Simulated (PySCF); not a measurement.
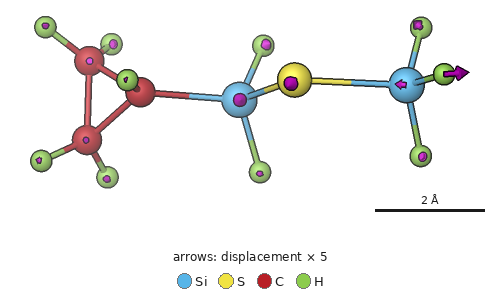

A relaxation of C3H10SSi2. The starting structure is drawn; purple arrows show the displacements, magnified 5 times. The two geometries are superimposed by the best rigid fit.

A ball-and-stick model, seen at a tilt.

The start comes from GFN2-xTB.

Computed with PBE0-D3(BJ)/def2-SVP geometry optimisation, gas phase in PySCF 2.14.0, density-fitted response routines. 

> What happened in the run?

The energy falls by 0.122 eV in 3 geometry steps. The largest force component goes from 0.96 to 0.012 eV/Å. The largest moves after the best rigid fit, 0.10 Å, are those of S and H atoms. By element the largest moves are H 0.10 Å, S 0.10 Å, Si 0.07 Å, C 0.02 Å. Among the contacts that change: H–Si 1.451 → 1.490 Å, C–H 1.080 → 1.095 Å, S–Si 2.139 → 2.147 Å, C–C 1.505 → 1.511 Å. Among the angles between lasting bonds that change: Si–S–Si 103.1° → 99.5°, H–Si–H 112.8° → 109.9°, S–Si–H 103.3° → 106.2°. The run took about 30 core-seconds on a shared host.
